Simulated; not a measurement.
# Ni/C/Cu, plane by plane

A film of C between Ni and Cu, with empty space beyond the electrodes. The picture shows the structure after relaxing the atoms with PBE.

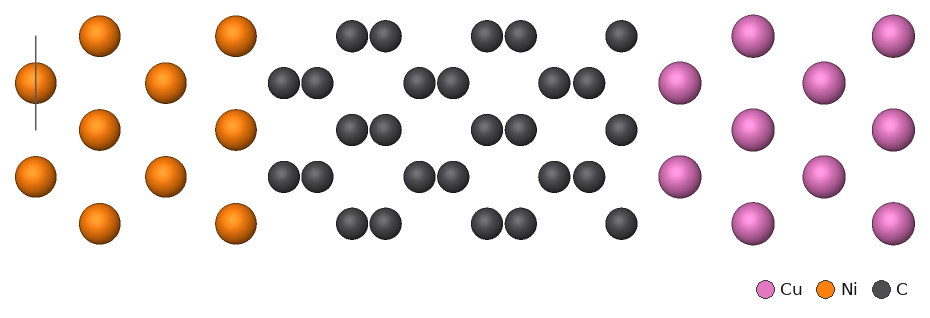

Left to right the picture shows four planes of Ni, 11 planes that each hold C, and four planes of Cu. From its first to its last plane the C film measures 8.96 Å. Next to it the electrodes' nearest planes stand 1.27 Å away on the left and 1.55 Å on the right. To share one net in the plane, the materials are stretched (+) or compressed (−) along the interface: C by −1.4 % and Cu by −3.0 %.

| plane | atoms | distance to the next (Å) |
| --- | --- | --- |
| 1 | 1 Ni | 1.70 |
| 2 | 1 Ni | 1.76 |
| 3 | 1 Ni | 1.86 |
| 4 | 1 Ni | 1.27 |
| 5 | 1 C | 0.89 |
| 6 | 1 C | 0.92 |
| 7 | 1 C | 0.89 |
| 8 | 1 C | 0.90 |
| 9 | 1 C | 0.90 |
| 10 | 1 C | 0.90 |
| 11 | 1 C | 0.90 |
| 12 | 1 C | 0.89 |
| 13 | 1 C | 0.93 |
| 14 | 1 C | 0.86 |
| 15 | 1 C | 1.55 |
| 16 | 1 Cu | 1.94 |
| 17 | 1 Cu | 1.89 |
| 18 | 1 Cu | 1.84 |
| 19 | 1 Cu |  |

The run (relaxation of atoms, PBE, spin-polarised, Cu4Ni4C11, 19 atoms, k-mesh 10×10×1, cutoff 420 eV) took 9.3 min on 4 threads of Arm Neoverse V1, shared host.
